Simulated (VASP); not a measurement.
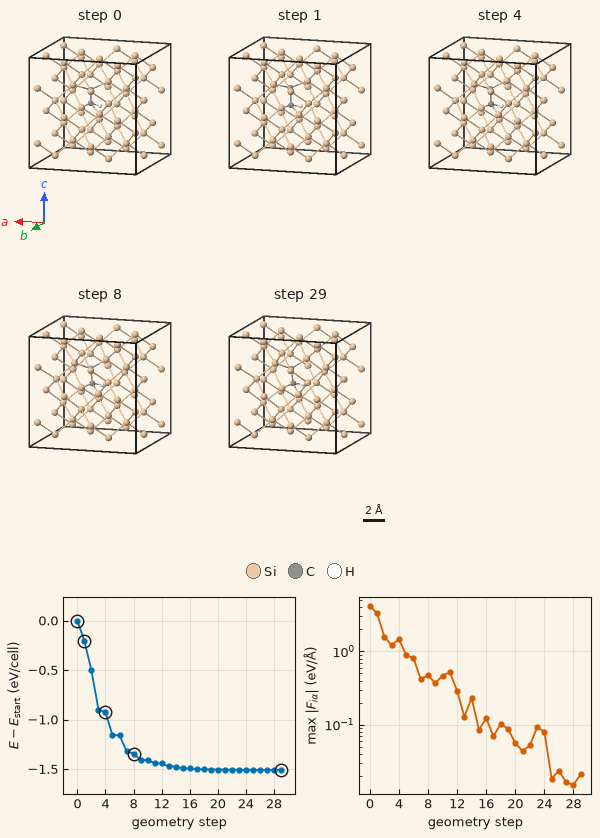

Frames of a relaxation of a defect cell of composition Si63HC2, marked on the history of the run. The picture is a ball-and-stick view of the cell of the calculation (origin shifted), seen from a free direction.

The run lets the atoms move in a fixed cell.

All numbers below come from VASP, Kohn-Sham DFT of a periodic cell, PBE, VASP PAW PBE potentials, recommended.

Input file:
```
SYSTEM = Si63HC2
PREC = Accurate
ENCUT = 420
EDIFF = 1E-6
ISMEAR = -2
LREAL = Auto
LASPH = .TRUE.
NELM = 60
ALGO = Fast
ISIF = 2
LWAVE = .FALSE.
LCHARG = .FALSE.
ISPIN = 2
MAGMOM = 0 0 0 0 0 0 0 0 0 0 0 0 0 0 0 0 0 0 0 0 0 0 0 0 0 0 0 0 0 0 0 0 0 0 0 0 0 0 0 0 0 0 0 0 0 0 0 0 0 0 0 0 0 0 0 0 0 0 0 0 0 0 0 0 1 0
LORBIT = 11
GGA = PE
IBRION = 2
NSW = 30
EDIFFG = -0.015
NELECT = 261
ISYM = 0
NBANDS = 152
FERWE = 131*1.0 21*0.0
FERDO = 129*1.0 1.0 0.0 21*0.0
LUSENCCL = .FALSE.
```

Command:
```bash
cat potpaw_PBE.64/Si/POTCAR potpaw_PBE.64/C/POTCAR potpaw_PBE.64/H/POTCAR > POTCAR
mpirun -np 1 vasp_gam > vasp.out
```

> Describe the path.

The relaxation stopped without meeting its thresholds, so the last structure isn't shown to be converged. After 29 geometry steps the energy has fallen by 1.508 eV per cell of the calculation. The largest force component goes from 4.2 to 0.021 eV/Å. The largest move is that of the H atom, 0.37 Å along [−1 −1 0]. Largest moves by element: H 0.37 Å, C 0.32 Å, Si 0.27 Å. The cell doesn't change. Some distances before and after: C–Si 2.039 → 1.890 Å, C–C 1.340 → 1.481 Å, C–Si 2.073 → 1.968 Å, Si–Si 2.368 → 2.456 Å. Bond angles that change, for instance: Si–C–C 108.5° → 121.2°, Si–C–H 83.1° → 95.7°, Si–C–Si 143.0° → 130.7°. From step 0 to 1: C atoms move most (0.21 Å), energy −0.208 eV per cell of the calculation. From step 1 to 4: a C atom moves most (0.13 Å), energy −0.718 eV per cell of the calculation. From step 4 to 8: a C atom moves most (0.16 Å), energy −0.419 eV per cell of the calculation. From step 8 to 29: the H atom moves most (0.12 Å), energy −0.164 eV per cell of the calculation.

| step | E − E(0), meV/atom | largest force component, eV/Å |
| --- | --- | --- |
| 0 | 0.00 | 4.2066 |
| 1 | -3.15 | 3.3006 |
| 2 | -7.63 | 1.5864 |
| 3 | -13.61 | 1.2130 |
| 4 | -14.03 | 1.4701 |
| 5 | -17.54 | 0.8930 |
| 6 | -17.55 | 0.8133 |
| 7 | -19.97 | 0.4153 |
| 8 | -20.37 | 0.4747 |
| 9 | -21.32 | 0.3683 |
| 10 | -21.34 | 0.4668 |
| 11 | -21.81 | 0.5200 |
| 12 | -21.86 | 0.2901 |
| 13 | -22.30 | 0.1289 |
| 14 | -22.33 | 0.2317 |
| 15 | -22.62 | 0.0852 |
| 16 | -22.63 | 0.1216 |
| 17 | -22.74 | 0.0698 |
| 18 | -22.75 | 0.1023 |
| 19 | -22.79 | 0.0876 |
| 20 | -22.79 | 0.0559 |
| 21 | -22.82 | 0.0436 |
| 22 | -22.82 | 0.0521 |
| 23 | -22.83 | 0.0915 |
| 24 | -22.83 | 0.0806 |
| 25 | -22.84 | 0.0184 |
| 26 | -22.84 | 0.0234 |
| 27 | -22.85 | 0.0164 |
| 28 | -22.85 | 0.0151 |
| 29 | -22.85 | 0.0211 |

Time and hardware: the PBE relaxation behind this (66 atoms in its input) lasted 58 min of wall time on one NVIDIA H100 GPU, with one MPI rank of AMD EPYC 7R13 (Zen 3). The host and GPU were shared, so the time is rough.
